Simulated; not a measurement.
## Electronic structure of CH₂FLiO in real space

Input

```
crystal:
  periodic: [false, false, false]
  atoms:
    - {symbol: C, position_ang: [0.044001, 0.627412, -0.075451]}
    - {symbol: F, position_ang: [-1.612865, 0.463001, -0.932815]}
    - {symbol: Li, position_ang: [-1.349699, -1.094119, -0.267618]}
    - {symbol: O, position_ang: [0.237889, -0.509306, 0.411132]}
    - {symbol: H, position_ang: [0.550739, 0.935101, -1.002171]}
    - {symbol: H, position_ang: [-0.307725, 1.456059, 0.556924]}
basis:
  gaussian: {orbitals: def2-TZVPD}
hamiltonian: {xc: {name: PBE0}}
output: {forces: true, orbitals: {seedname: orbitals}}
```

Run with:

```sh
dft run input.yaml --threads 2 --pin off --max-ram 4350MiB --events-out events.jsonl --progress --plain --runs-dir runs
```

Geometry: r2SCAN-D4/def2-TZVP.

Level of theory: isolated molecule in a Gaussian basis; Kohn-Sham density functional theory, functional PBE0.

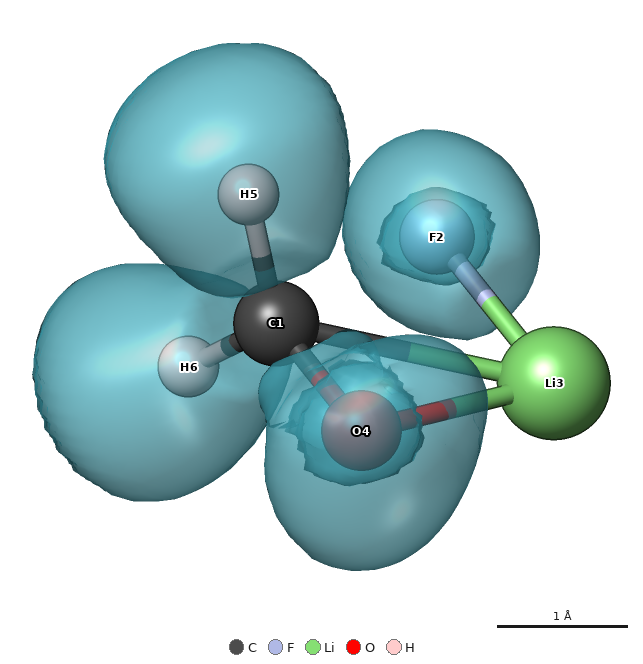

Figure 1. Isosurface of the electron localisation function at 0.75 (cyan), seen at an oblique angle. Core shells and regions of very low density are left out.

Identify the bonds, lone pairs and shells in this picture.

Answer. The ELF exceeds this value in two regions around hydrogen nuclei, one region on O in which the atom's valence shell and bonds are merged and one region wrapped around F (its valence shell). Profiles from the grid: C–O (1.25 Å): the ELF peaks at about 0.85 between the atoms; a polar covalent bond. Li–F (1.71 Å): the ELF peaks at about 0.90 in the valence shell of F, 0.5 Å from its nucleus, and falls to about 0.15 next to Li (a closed-shell, largely ionic contact).

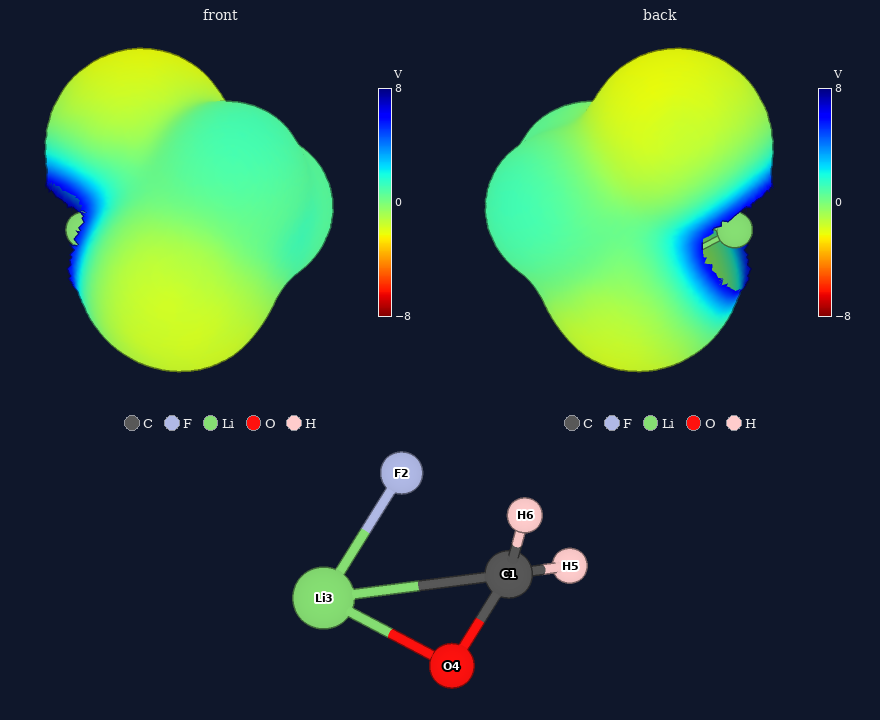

Figure 2. The electrostatic potential painted on the density surface at 0.004 e/bohr³, seen from the front and from behind; red is negative and blue positive. The bare structure is drawn below in the same view.

Describe the electrostatic potential map.

Answer. The most negative region (about −2.2 V) lies over F2, the most positive (about +6.1 V) over Li3.

How polar is the molecule by this calculation?

Answer. Its dipole moment is 2.60 D.

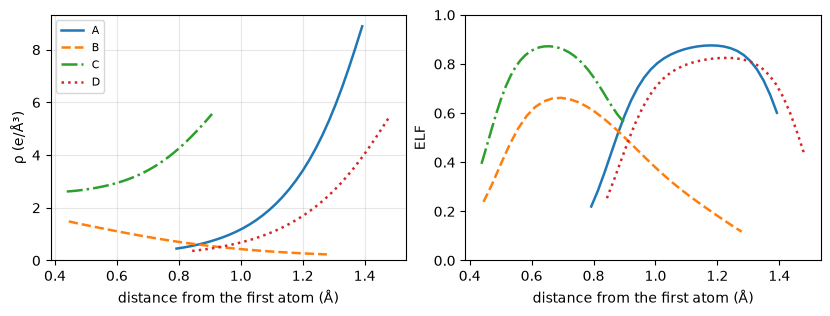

Figure 3. Total electron density and electron localisation function along straight lines between neighbouring atoms. The curves leave out the atomic cores.

Which curve belongs to which contact (C–Li, C–O, Li–F and Li–O)? The first atom named is at distance zero.

Answer. Curve A: Li–F (1.71 Å): ρ at the midpoint is about 0.59 e/Å³; the ELF peaks at about 0.90 in the valence shell of F, 0.5 Å from its nucleus, and falls to about 0.15 next to Li (a closed-shell, largely ionic contact). Curve B: C–Li (2.22 Å): ρ at the midpoint is about 0.33 e/Å³; the ELF peaks at about 0.65 in the valence shell of C, 0.7 Å from its nucleus, and is about 0.25 at the midpoint. Curve C: C–O (1.25 Å): the density is about 3 e/Å³ at the midpoint; the ELF peaks at about 0.85 between the atoms, as expected for a polar covalent bond. Curve D: Li–O (1.82 Å): the density is about 0.47 e/Å³ at the midpoint; the ELF peaks at about 0.85 in the valence shell of O, 0.6 Å from its nucleus, and falls to about 0.10 next to Li (a closed-shell, largely ionic contact).

The run behind this (6 atoms in its input) took 2.2 s on 2 threads of Arm Neoverse V1. The host was shared with other jobs. The program was a development build.
